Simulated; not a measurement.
# Spin waves in one Mn layer on Nb(110)

One layer of Mn on Nb(110), with two substrate layers in the cell. Magnons computed with PBEsol, from exchange couplings between the atomic moments.

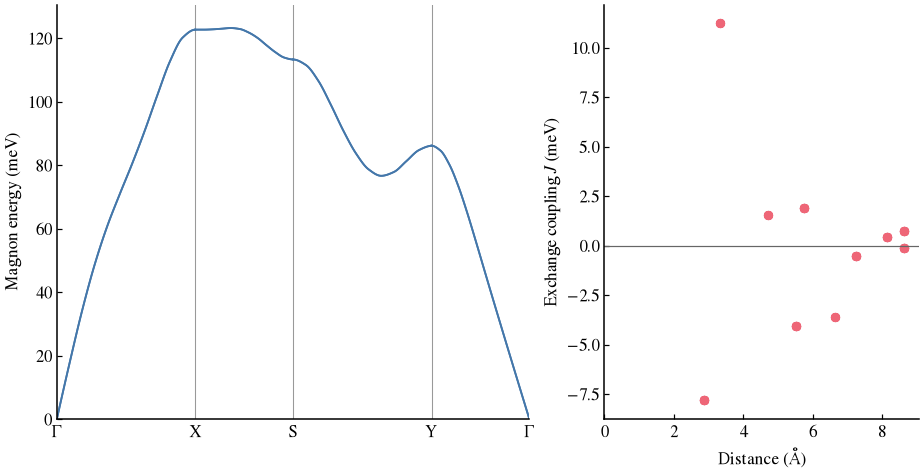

The order computed is antiferromagnetic, with moments of 3.57 μB on Mn and 0.28 μB on Nb. It is the lowest of the few orders that were tried for this material, which needn't be the order found in nature. The energies reach up to 123.2 meV, between X and S, about 36 % of the way from X. From Γ towards X the energy starts out roughly in proportion to the wavevector, as it should in an antiferromagnet. The right-hand panel shows the strongest couplings. The largest, 11.2 meV between Mn atoms 3.33 Å apart, favours parallel moments. Energies are minus the sum of J e·e′ over all pairs, each counted twice, with unit vectors e. Spin–orbit coupling, which would open a small gap at Γ, and the damping by electron–hole excitations are left out. In a metal that damping can wash out the upper part of the spectrum.

This is a model film: the layers stand at the distances of touching spheres on the lattice of the substrate and weren't relaxed.

Cost of the run (SCF, exchange couplings and bands, from a saved state, PBEsol, spin-polarised, MnNb2, 6 atoms, k-mesh 7×14×1, cutoff 420 eV): 25 min of wall time on 4 threads of Intel Xeon Platinum 8259CL at 2.50GHz (Skylake/Cascade Lake), shared host. The earlier runs whose files it reads are not counted.
